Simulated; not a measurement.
Nudged elastic band of CH$_{9}$AlSi (part 2 of 2)

The same run, continued: CH$_{9}$AlSi; RKS PBE0-D4/6-31G*. It belongs to a series of runs on one base structure; here: band between the two ends.

Geometry of the input (Å):
```
Al -0.1038  0.1956  0.1370
H  0.1135  1.0957  1.4406
H  1.1993  -0.4395  -0.5529
C  -1.8290  0.1455  -0.8031
H  -2.6804  0.1782  -0.1130
H  -1.9271  1.0160  -1.4665
H  -1.9350  -0.7450  -1.4340
Si 0.2842  -2.7714  1.0117
H  0.0474  -3.1347  -0.4045
H  1.7232  -2.6502  1.3390
H  -0.3926  -3.7331  1.9217
H  -0.3935  -1.4508  1.3003
```

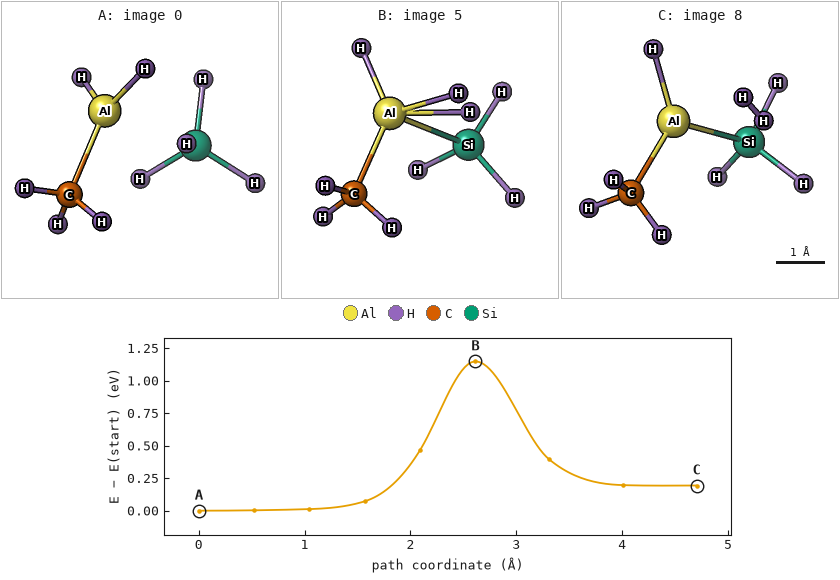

**Figure 1.** Images of the last band (counted from 0; ball-and-stick, seen at a tilt) above the energy along the path; the line is a cubic interpolation that uses the forces. The highest image is number 5, 1.148 eV above the start and 0.955 eV above the end (the climbing image); the end lies 0.194 eV above the start. The path is 4.70 Å long. The band converged in 21 iterations.

```
Total energy: -15647.38328746 eV, -575.0307296367 hartree
Atom 0 at    -0.026464    -0.131342    -0.079046 Å, force     0.000107    -0.002036    -0.001290 eV/Å
Atom 1 at     0.024196     0.328872     1.579547 Å, force     0.011853    -0.007965    -0.002384 eV/Å
Atom 2 at     1.427471     0.141768    -0.644088 Å, force    -0.000409     0.002786    -0.001245 eV/Å
Atom 3 at    -1.850880    -0.009002    -0.779333 Å, force    -0.006829    -0.005717    -0.008654 eV/Å
Atom 4 at    -2.583643    -0.322847    -0.027857 Å, force     0.001809     0.000027     0.001698 eV/Å
Atom 5 at    -2.096410     1.017738    -1.073266 Å, force     0.002174     0.002148     0.002519 eV/Å
Atom 6 at    -1.981780    -0.646582    -1.660728 Å, force    -0.000075     0.003243     0.002850 eV/Å
Atom 7 at     0.239255    -2.573333     0.862343 Å, force     0.008394    -0.002130     0.005452 eV/Å
Atom 8 at     0.130377    -3.254009    -0.465356 Å, force     0.000701     0.008757    -0.000289 eV/Å
Atom 9 at     1.557101    -2.936217     1.455850 Å, force     0.001241    -0.002328     0.001942 eV/Å
Atom 10 at    -0.842844    -3.125527     1.728407 Å, force    -0.002013     0.003333     0.000980 eV/Å
Atom 11 at     0.109816    -0.783217     1.479723 Å, force    -0.016952    -0.000116    -0.001578 eV/Å
Dipole moment:    -0.171882     0.062438    -0.018887 e Å
this run last wrote the band of iteration 21 to [file]; this run last wrote the band within `neb.f_tol` of iteration 19 to [file]
```

## The last band as extended XYZ (Å, eV, eV/Å)
```
12
Properties=species:S:1:pos:R:3:forces:R:3 image=0 energy=-15648.53167
Al   -0.1038    0.1956    0.1370    0.0003   0.0024  -0.0036
H     0.1135    1.0957    1.4406   -0.0013  -0.0019   0.0016
H     1.1993   -0.4395   -0.5529    0.0013  -0.0008  -0.0017
C    -1.8290    0.1455   -0.8031   -0.0025   0.0022  -0.0021
H    -2.6804    0.1782   -0.1130    0.0056  -0.0001  -0.0058
H    -1.9271    1.0160   -1.4665    0.0002  -0.0072   0.0076
H    -1.9350   -0.7450   -1.4340   -0.0017   0.0037   0.0036
Si    0.2842   -2.7714    1.0117    0.0029   0.0047   0.0027
H     0.0474   -3.1347   -0.4045    0.0015   0.0005   0.0014
H     1.7232   -2.6502    1.3390   -0.0083   0.0003  -0.0017
H    -0.3926   -3.7331    1.9217    0.0007   0.0007  -0.0004
H    -0.3935   -1.4508    1.3003    0.0013  -0.0045  -0.0017
12
Properties=species:S:1:pos:R:3:forces:R:3 image=1 energy=-15648.52873
Al   -0.0705    0.2402    0.1258   -0.0006   0.0156  -0.0052
H     0.0923    1.1782    1.4111   -0.0002  -0.0032   0.0031
H     1.2649   -0.3241   -0.5625   -0.0021  -0.0114   0.0069
C    -1.8024    0.0663   -0.7879    0.0008  -0.0040  -0.0027
H    -2.6280   -0.0749   -0.0802   -0.0044   0.0037  -0.0006
H    -2.0321    0.9785   -1.3552    0.0052   0.0012   0.0009
H    -1.8204   -0.7652   -1.5018   -0.0026  -0.0015   0.0021
Si    0.2432   -2.7455    1.0028    0.0069  -0.0085  -0.0039
H    -0.0562   -3.0004   -0.4252   -0.0017  -0.0001   0.0012
H     1.6923   -2.8216    1.2982    0.0005   0.0046  -0.0021
H    -0.5352   -3.6607    1.8774    0.0032  -0.0022   0.0016
H    -0.2417   -1.3643    1.3737   -0.0050   0.0058  -0.0015
12
Properties=species:S:1:pos:R:3:forces:R:3 image=2 energy=-15648.51939
Al   -0.0568    0.2895    0.0993   -0.0014  -0.0051   0.0061
H     0.0650    1.1816    1.4217    0.0021   0.0188  -0.0067
H     1.2947   -0.1405   -0.6485   -0.0015  -0.0056   0.0045
C    -1.8058    0.0142   -0.7582    0.0057  -0.0006  -0.0069
H    -2.5809   -0.2700   -0.0360    0.0000   0.0045   0.0038
H    -2.1477    0.9482   -1.2246   -0.0014   0.0004  -0.0042
H    -1.7818   -0.7457   -1.5476    0.0052  -0.0018   0.0070
Si    0.2370   -2.7457    0.9928   -0.0024   0.0058   0.0010
H     0.0006   -2.9448   -0.4558   -0.0045   0.0034  -0.0012
H     1.6422   -3.0272    1.3700    0.0018   0.0015  -0.0073
H    -0.7167   -3.5432    1.8047    0.0070  -0.0147  -0.0012
H    -0.0436   -1.3102    1.3583   -0.0107  -0.0065   0.0052
12
Properties=species:S:1:pos:R:3:forces:R:3 image=3 energy=-15648.45942
Al   -0.0557    0.2345    0.0662   -0.0130   0.0959   0.0273
H     0.0176    0.9116    1.5123    0.0056   0.2068  -0.0219
H     1.3219    0.0267   -0.7259   -0.0427  -0.0338  -0.0193
C    -1.8263    0.0034   -0.7632    0.0204   0.0036  -0.0056
H    -2.5724   -0.3321   -0.0323    0.0001  -0.0017   0.0005
H    -2.1670    0.9870   -1.1160   -0.0306  -0.0022  -0.0166
H    -1.8653   -0.6719   -1.6251    0.0623  -0.0046   0.0245
Si    0.2569   -2.7283    0.9846   -0.0003  -0.0559   0.0272
H     0.1042   -3.0209   -0.4603   -0.0096   0.0584  -0.0011
H     1.6055   -3.0924    1.4769    0.0087  -0.0714   0.0070
H    -0.8309   -3.3505    1.7760    0.0099  -0.0984   0.0112
H     0.1177   -1.2609    1.2831   -0.0107  -0.0969  -0.0331
12
Properties=species:S:1:pos:R:3:forces:R:3 image=4 energy=-15648.06599
Al   -0.0391    0.0760    0.0116   -0.0349   0.5809   0.2451
H     0.0095    0.5547    1.5521   -0.0548   0.6348  -0.0917
H     1.3979    0.0829   -0.6856   -0.0807  -0.1659  -0.1120
C    -1.8382   -0.0122   -0.7768    0.0363  -0.0546  -0.0469
H    -2.5753   -0.3218   -0.0257    0.0210  -0.0009  -0.0049
H    -2.1101    1.0108   -1.0731   -0.0299  -0.0198  -0.0171
H    -1.9641   -0.6463   -1.6603    0.0639  -0.0076   0.0028
Si    0.2483   -2.6256    0.9391    0.0162  -0.1299   0.2289
H     0.1180   -3.1237   -0.4617   -0.0233   0.3517   0.0381
H     1.5832   -2.9833    1.4650    0.0695  -0.1114   0.0592
H    -0.8545   -3.1886    1.7491   -0.0359  -0.1595   0.0763
H     0.1307   -1.1164    1.3425    0.0526  -0.9179  -0.3778
12
Properties=species:S:1:pos:R:3:forces:R:3 image=5 energy=-15647.38325
Al   -0.0265   -0.1313   -0.0790    0.0001  -0.0020  -0.0013
H     0.0242    0.3289    1.5795    0.0119  -0.0080  -0.0024
H     1.4275    0.1418   -0.6441   -0.0004   0.0028  -0.0012
C    -1.8509   -0.0090   -0.7793   -0.0068  -0.0057  -0.0087
H    -2.5836   -0.3228   -0.0279    0.0018   0.0000   0.0017
H    -2.0964    1.0177   -1.0733    0.0022   0.0021   0.0025
H    -1.9818   -0.6466   -1.6607   -0.0001   0.0032   0.0029
Si    0.2393   -2.5733    0.8623    0.0084  -0.0021   0.0055
H     0.1304   -3.2540   -0.4654    0.0007   0.0088  -0.0003
H     1.5571   -2.9362    1.4559    0.0012  -0.0023   0.0019
H    -0.8428   -3.1255    1.7284   -0.0020   0.0033   0.0010
H     0.1098   -0.7832    1.4797   -0.0170  -0.0001  -0.0016
12
Properties=species:S:1:pos:R:3:forces:R:3 image=6 energy=-15648.13594
Al   -0.0033   -0.4232   -0.2069    0.0285  -0.2903  -0.1423
H     0.0188    0.3891    1.6851   -0.0001   0.0454   0.1056
H     1.3695    0.2793   -0.6062   -0.0696   0.1555   0.0268
C    -1.8284    0.0041   -0.7898   -0.0010   0.0156  -0.0215
H    -2.5712   -0.3035   -0.0438    0.0152   0.0155   0.0029
H    -2.0354    1.0406   -1.0738    0.0694   0.0206   0.0249
H    -2.0122   -0.6183   -1.6778   -0.0501   0.0400  -0.0024
Si    0.2425   -2.6734    0.7318    0.0045  -0.1078  -0.1304
H     0.1596   -3.5603   -0.4612    0.0308  -0.3254  -0.0033
H     1.5364   -2.9488    1.4323   -0.0083  -0.0100  -0.0500
H    -0.8412   -3.0949    1.6797    0.0128   0.0210  -0.0658
H     0.0711   -0.3843    1.7067   -0.0321   0.4198   0.2556
12
Properties=species:S:1:pos:R:3:forces:R:3 image=7 energy=-15648.33489
Al   -0.0084   -0.5764   -0.2681   -0.0074  -0.0010  -0.0042
H    -0.0797    0.6557    1.6866    0.0022   0.0127  -0.0049
H     1.2783    0.3135   -0.5950   -0.0025  -0.0030  -0.0041
C    -1.8076   -0.0062   -0.8159   -0.0070  -0.0052  -0.0166
H    -2.5731   -0.2736   -0.0778    0.0003   0.0009   0.0051
H    -1.8819    1.0691   -1.0120    0.0104   0.0037   0.0074
H    -2.0840   -0.5225   -1.7460   -0.0028   0.0130   0.0015
Si    0.2880   -2.8302    0.6677    0.0035   0.0111  -0.0063
H     0.2130   -3.8676   -0.4083    0.0069  -0.0172   0.0089
H     1.5942   -3.0255    1.3686   -0.0008  -0.0162   0.0000
H    -0.7855   -3.1717    1.6546    0.0099  -0.0144  -0.0042
H    -0.0472   -0.0582    1.9218   -0.0127   0.0156   0.0174
12
Properties=species:S:1:pos:R:3:forces:R:3 image=8 energy=-15648.33794
Al   -0.0151   -0.5973   -0.2506    0.0021  -0.0005   0.0048
H    -0.0152    0.7008    1.6799    0.0002   0.0007   0.0009
H     1.2552    0.3391   -0.5111   -0.0009  -0.0022  -0.0046
C    -1.7963   -0.0388   -0.8642    0.0049   0.0015   0.0015
H    -2.6051   -0.4400   -0.2430   -0.0042  -0.0027   0.0032
H    -1.9013    1.0517   -0.9001   -0.0001   0.0027   0.0004
H    -1.9718   -0.4089   -1.8836   -0.0008  -0.0001  -0.0040
Si    0.3223   -2.8469    0.6884   -0.0002  -0.0060   0.0007
H    -0.0336   -3.9095   -0.3045    0.0050   0.0039   0.0055
H     1.7259   -3.1194    1.1256   -0.0082   0.0029  -0.0014
H    -0.5505   -3.0918    1.8813    0.0023  -0.0009  -0.0063
H    -0.3084    0.0672    1.9581   -0.0002   0.0007  -0.0008
```

## Results in brief

```tsv
quantity	value
outcome	converged
highest image above the start	1.148 eV
highest image above the end	0.955 eV
wall time	7.5 min
peak memory	0.14 GiB
```

Whether the highest image is a saddle point, and of what order, was not checked.

Hardware: one thread of Arm Neoverse V1. The host was shared, and the program was a development build.
